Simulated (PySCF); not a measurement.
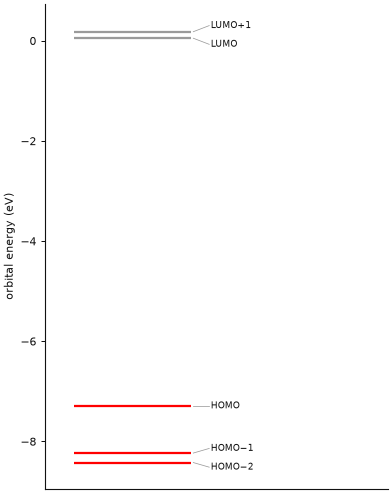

Kohn-Sham orbital energies near the frontier, PBE0/def2-SVPD with PySCF, at a GFN2-xTB geometry (no frequency check), isolated molecule; empty levels in grey, levels within 0.03 eV side by side.

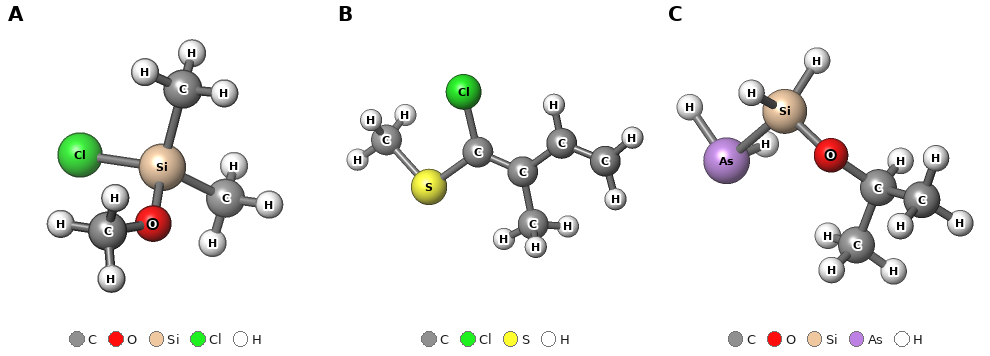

Which molecule has this level scheme? Choose among the lettered structures.

Structure C, C₃H₁₁AsOSi, SMILES CC(C)O[SiH2][AsH2]. HOMO −7.29 eV, LUMO 0.05 eV, separation 7.34 eV.

Known limits of this run: the tight-binding geometry is rougher than a DFT one and adds to the error; one conformer of a flexible molecule; empty levels above zero depend strongly on the basis.

Cost: 3 timed runs behind this (TDDFT PBE0/def2-SVPD; inputs of 15 to 17 atoms) took 47 to 98 s of wall time each, on one thread of Arm Neoverse N1 or Arm Neoverse V1. The hosts were shared, so the times are rough.
